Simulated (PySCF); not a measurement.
**IF (iodine monofluoride): CCSD(T)/def2-TZVP (core potential)**

Aim: the vertical singlet–triplet gap of IF (iodine monofluoride) at CCSD(T)/def2-TZVP (core potential), from 2 runs. 

The results are computed with PySCF 2.14.0.

5 further runs of the same task are left out: 5 set aside as unsound or not needed. Runs told in other sessions of the task aren't counted.

### Step 1. Starting point

The species is IF (2 atoms), meant as a singlet with charge 0. As SMILES, `FI`. Geometry: the measured bond length.

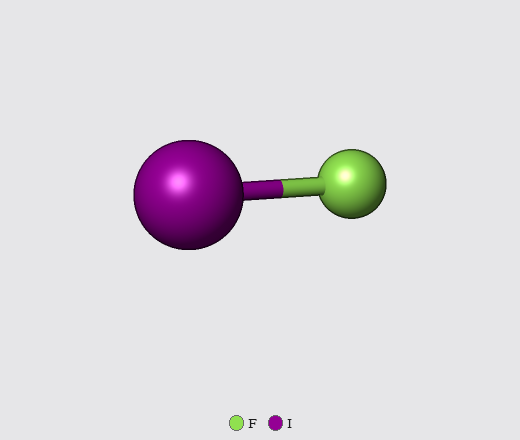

Viewed from a chosen angle; fluorine green, iodine purple.

### Step 2. The energy at CCSD(T)/def2-TZVP (core potential)

input.py

```python
# iodine monofluoride
from pyscf import gto, cc

mol = gto.Mole()
mol.atom = '''
F      0.000000     0.000000     0.000000
I      0.000000     0.000000     1.909759
'''
mol.max_memory = 1860
mol.ecp = {'I': 'def2-svp'}
mol.basis = 'def2-tzvp'
mol.verbose = 3
mol.build()

mf = mol.RHF()
mf.conv_tol = 1e-10
mf.kernel()
if not mf.converged:
    mf = mf.newton().run(mf.mo_coeff, mf.mo_occ)

mycc = cc.CCSD(mf, frozen=5)
mycc.kernel()
e_t = mycc.ccsd_t()
e_final = mycc.e_tot + e_t
print('Final energy', e_final)
```

On the command line:

```
$ OMP_NUM_THREADS=1 python input.py
```

The log of the run:

```text
converged SCF energy = -396.098947741231
E(CCSD) = -396.8194600400066  E_corr = -0.7205122987751323
CCSD(T) correction = -0.0175855994949271
Final energy -396.83704563950147
```

It took 24 s on 1 thread of Arm Neoverse V2, shared host; peak memory 0.38 GiB.

### Step 3. The triplet at the same level

job.py

```python
from pyscf import gto, scf, cc

molecule = gto.M(
    atom='''
F      0.000000     0.000000     0.000000
I      0.000000     0.000000     3.608921
''',
    ecp={'I': 'def2-svp'},
    spin=2,
    charge=0,
    max_memory=1860,
    verbose=4,
    basis='def2-tzvp',
    unit='bohr',
)

hf = scf.UHF(molecule)
hf.conv_tol = 1e-10
hf.kernel()
if not hf.converged:
    hf = hf.newton().run(hf.mo_coeff, hf.mo_occ)

mycc = cc.CCSD(hf, frozen=5)
mycc.kernel()
e_t = mycc.ccsd_t()
etot = mycc.e_tot + e_t
print(f'total energy: {etot:.8f} hartree')
```

On the command line:

```
$ OMP_NUM_THREADS=1 python job.py
```

The log of the run:

```text
PySCF version 2.14.0

[INPUT] num. atoms = 2
[INPUT] num. electrons = 34
[INPUT] charge = 0
[INPUT] spin (= nelec alpha-beta = 2S) = 2
[INPUT] symmetry False subgroup None
[INPUT] Mole.unit = bohr
[INPUT] Symbol           X                Y                Z      unit          X                Y                Z       unit  Magmom
[INPUT]  1 F      0.000000000000   0.000000000000   0.000000000000 AA    0.000000000000   0.000000000000   0.000000000000 Bohr   0.0
[INPUT]  2 I      0.000000000000   0.000000000000   1.909758749211 AA    0.000000000000   0.000000000000   3.608921000000 Bohr   0.0

nuclear repulsion = 62.3455043765159
number of shells = 27
number of NR pGTOs = 141
number of NR cGTOs = 81
basis = def2-tzvp
ecp = {'I': 'def2-svp'}

******** <class 'pyscf.scf.uhf.UHF'> ********
method = UHF
initial guess = minao
damping factor = 0
level_shift factor = 0
DIIS = <class 'pyscf.scf.diis.CDIIS'>
diis_start_cycle = 1
diis_space = 8
diis_damp = 0
SCF conv_tol = 1e-10
SCF conv_tol_grad = None
SCF max_cycles = 50
direct_scf = True
direct_scf_tol = 1e-13
number electrons alpha = 18  beta = 16
Set gradient conv threshold to 1e-05
init E= -353.030179566962
[... the frontier-level lines of each cycle are left out ...]


[... 62 lines left out ...]
converged SCF energy = -396.032167034631  <S^2> = 2.019605  2S+1 = 3.0130417
[... 1 line left out ...]
******** <class 'pyscf.cc.uccsd.UCCSD'> ********
CC2 = 0
CCSD nocc = (np.int64(13), np.int64(11)), nmo = (76, 76)
frozen orbitals 5
max_cycle = 50
direct = 0
conv_tol = 1e-07
conv_tol_normt = 1e-06
diis_space = 6
diis_start_cycle = 0
diis_start_energy_diff = 1e+09
Init t2, MP2 energy = -0.730467959698921
Init E_corr(UCCSD) = -0.730467959700379
cycle = 1  E_corr(UCCSD) = -0.687856758948047  dE = 0.0426112008  norm(t1,t2) = 0.099019
cycle = 2  E_corr(UCCSD) = -0.706048229037313  dE = -0.0181914701  norm(t1,t2) = 0.0335789
cycle = 3  E_corr(UCCSD) = -0.704893119873937  dE = 0.00115510916  norm(t1,t2) = 0.0288554
cycle = 4  E_corr(UCCSD) = -0.70589293530973  dE = -0.000999815436  norm(t1,t2) = 0.0126539
cycle = 5  E_corr(UCCSD) = -0.706466873484407  dE = -0.000573938175  norm(t1,t2) = 0.0069008
cycle = 6  E_corr(UCCSD) = -0.706300155145468  dE = 0.000166718339  norm(t1,t2) = 0.00361896
cycle = 7  E_corr(UCCSD) = -0.706216462578809  dE = 8.36925667e-05  norm(t1,t2) = 0.00111158
cycle = 8  E_corr(UCCSD) = -0.706274484862338  dE = -5.80222835e-05  norm(t1,t2) = 0.000261273
cycle = 9  E_corr(UCCSD) = -0.706279765159416  dE = -5.28029708e-06  norm(t1,t2) = 0.000118831
cycle = 10  E_corr(UCCSD) = -0.706275675576721  dE = 4.0895827e-06  norm(t1,t2) = 2.89479e-05
cycle = 11  E_corr(UCCSD) = -0.70627579907116  dE = -1.2349444e-07  norm(t1,t2) = 1.16886e-05
cycle = 12  E_corr(UCCSD) = -0.70627516751286  dE = 6.315583e-07  norm(t1,t2) = 4.75269e-06
cycle = 13  E_corr(UCCSD) = -0.706275245125738  dE = -7.76128778e-08  norm(t1,t2) = 1.97048e-06
cycle = 14  E_corr(UCCSD) = -0.706275242403241  dE = 2.72249645e-09  norm(t1,t2) = 9.05791e-07
UCCSD converged
E(UCCSD) = -396.7384422770338  E_corr = -0.7062752424032411
UCCSD(T) correction = -0.0164807466451475
total energy: -396.75492302 hartree
```

It took 2.4 min on 1 thread of Arm Neoverse V2, shared host; peak memory 1.5 GiB.

### Step 4. Outcome

Level: CCSD(T)/def2-TZVP (core potential), 5 core orbitals frozen.

| quantity | value |
| --- | --- |
| singlet: total energy | -396.83705 Eh |
| singlet: dipole moment (Hartree–Fock density) | 2.37 D |
| singlet: HOMO energy (Hartree–Fock orbitals) | -10.97 eV |
| singlet: LUMO energy (Hartree–Fock orbitals) | 0.13 eV |
| singlet: HOMO–LUMO gap (Hartree–Fock orbitals) | 11.10 eV |
| singlet: correlation energy (5 core orbitals frozen) | -738.1 mEh |
| singlet: (T) correction | -17.59 mEh |
| singlet: T1 diagnostic | 0.012 |
| triplet: total energy | -396.75492 Eh |
| triplet: dipole moment (Hartree–Fock density) | 2.52 D |
| triplet: HOMO energy (Hartree–Fock orbitals) (highest over α and β) | -9.10 eV |
| triplet: LUMO energy (Hartree–Fock orbitals) (lowest over α and β) | -1.58 eV |
| triplet: correlation energy (5 core orbitals frozen) | -722.8 mEh |
| triplet: (T) correction | -16.48 mEh |
| triplet: ⟨S²⟩ of the reference determinant | 2.020 |
| triplet: T1 diagnostic | 0.018 |
| vertical energy of the triplet above the singlet | 2.235 eV |

What this shows: At this shape the triplet lies 2.23 eV (216 kJ/mol) above the singlet. The triples (singlet) make up 2.4 % of the correlation energy. The triples (triplet) make up 2.3 % of the correlation energy.
